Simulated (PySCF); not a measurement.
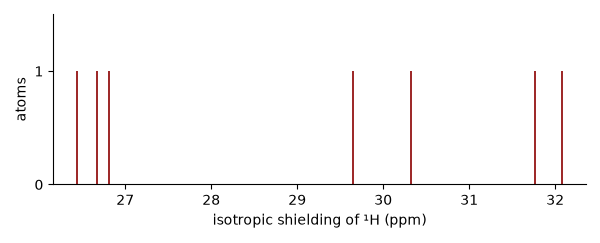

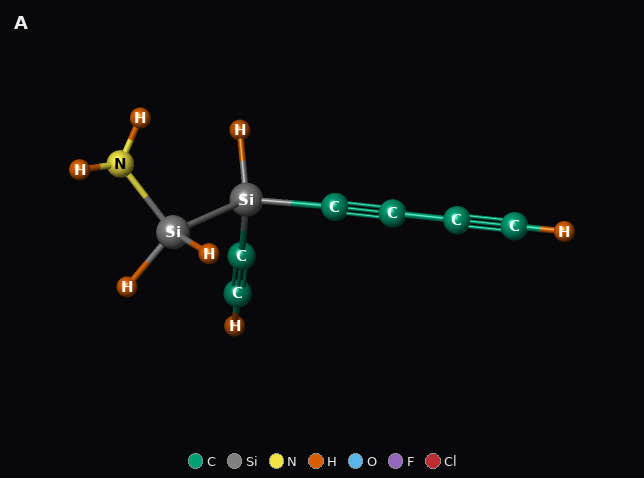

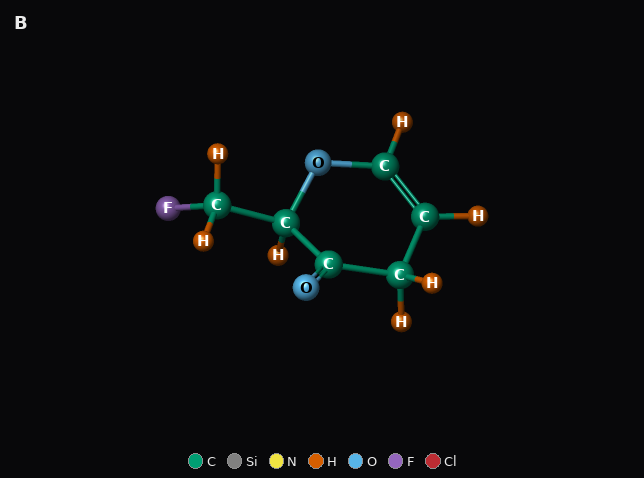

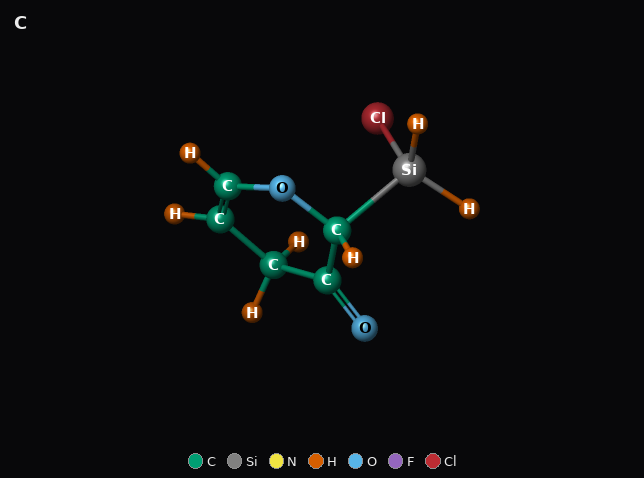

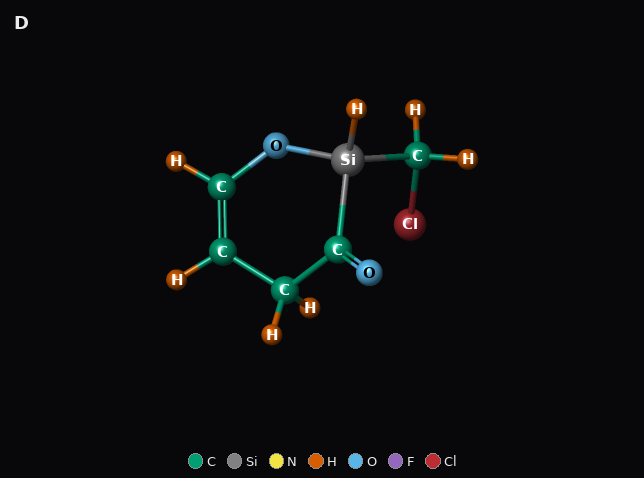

The sticks are computed shieldings of one of the molecules, for one fixed geometry (GFN2-xTB) with near-equal lines merged to their mean. Low shielding means a high chemical shift. Method: GIAO PBE0/pcSseg-1 NMR shielding, non-relativistic, gas phase (PySCF 2.14.0).

Which molecule gives this pattern?

Answer. A, `C#CC#C[Si@@H](C#C)[SiH2]N`. Its 7 H atoms give lines at 26.44, 26.67, 26.81, 29.65, 30.32, 31.77, 32.07 ppm.

The geometry is semi-empirical. Around Si such bond lengths and angles can be off by a tenth of an ångström or more and by several degrees, and values that hang on the shape move with them.

Timing: 4 timed runs behind this (PBE0/pcSseg-1 NMR shielding; inputs of 16 atoms) took 54 to 82 s of wall time each, on one thread of Arm Neoverse N1. The hosts were shared with other jobs, which can slow a run.
